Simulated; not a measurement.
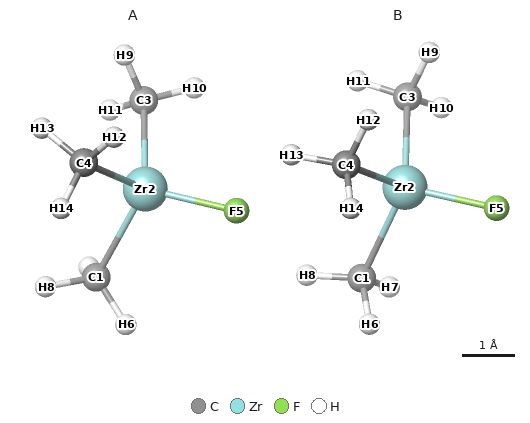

Two geometries of C₃H₉FZr, drawn at one scale. One is the start of a relaxation, the other its converged end. Style: ball-and-stick. Shown from a free direction.

Method: RKS PBE0-D4/def2-TZVP. Settings: force threshold 0.005 eV/Å; at most 150 steps.

### Which geometry has the lower energy?

Structure A is the relaxed one. The start comes from GFN2-xTB. The largest move after the best rigid fit is that of H11, 0.80 Å. By element the largest moves are H 0.80 Å, F 0.11 Å, Zr 0.11 Å, C 0.08 Å. Near-neighbour distances that change, for instance: C1–Zr2 2.229 → 2.214 Å, Zr2–C4 2.229 → 2.215 Å, C1–H6 1.106 → 1.095 Å, C1–H8 1.103 → 1.098 Å. Bond angles that change, for instance: Zr2–C1–H8 115.4° → 110.1°, Zr2–C4–H13 115.5° → 110.3°, Zr2–C3–H11 115.5° → 110.9°. Among other motions, groups turn about Zr2–C3 by about 45°, C1–Zr2 by about 40°, Zr2–C4 by about 30°. After 28 accepted moves (35 points after the start) the energy has fallen by 5.11 kJ/mol. The largest force component goes from 0.26 to 0.0035 eV/Å. The line search rejected the trial steps at points 7, 15, 17, 18, 24, 26, 34 of the run, counted from 0. The forces were under the threshold at step 5 (counted from 0), but the run went on from there. The run took 3 min on 4 threads of Arm Neoverse V1, with other jobs on the host.
